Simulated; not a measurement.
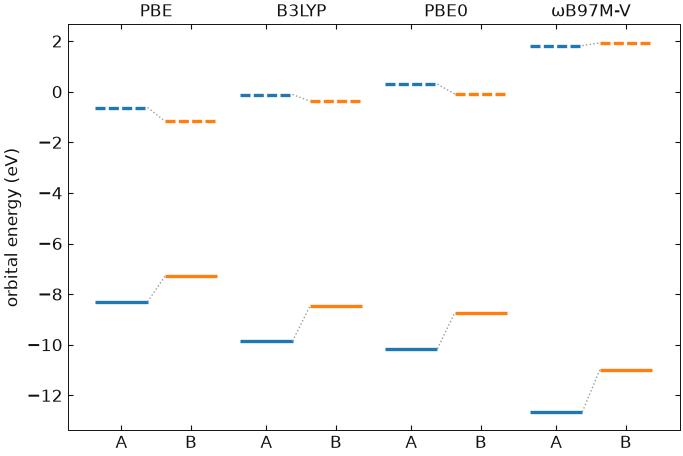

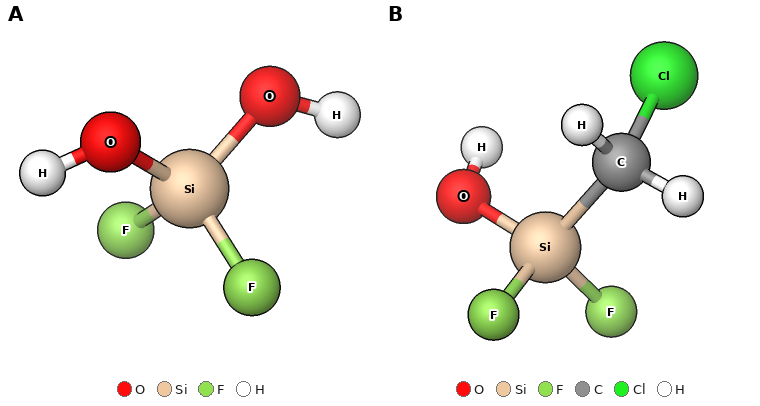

One change: A, SiH₂O₂F₂ (SMILES O[Si](O)(F)F), becomes B, CH₃ClF₂OSi (SMILES O[Si](F)(F)CCl). OH on Si is replaced by CH₂Cl (bound through C). HOMO (solid) and LUMO (dashed) computed in def2-TZVPP at PBE0-D4/def2-TZVP geometries, both minima by their frequencies, gas phase. Empty levels above zero depend strongly on the basis.

> What does the change do to HOMO and LUMO?

PBE: the HOMO rises by 1.01 eV, the LUMO falls by 0.54 eV, and the separation goes from 7.67 to 6.13 eV. B3LYP: the HOMO rises by 1.38 eV, the LUMO falls by 0.26 eV, and the separation goes from 9.75 to 8.11 eV. PBE0: the HOMO rises by 1.43 eV, the LUMO falls by 0.39 eV, and the separation goes from 10.46 to 8.63 eV. ωB97M-V: the HOMO rises by 1.66 eV, the LUMO rises by 0.11 eV, and the separation goes from 14.47 to 12.92 eV.

> Do the functionals agree on the effect?

Not on every direction; the HOMO shift lies between 1.01 and 1.66 eV and the LUMO shift between −0.54 and 0.11 eV, while the separations themselves differ by up to 6.8 eV between functionals.

Caveats: one conformer of each flexible molecule.
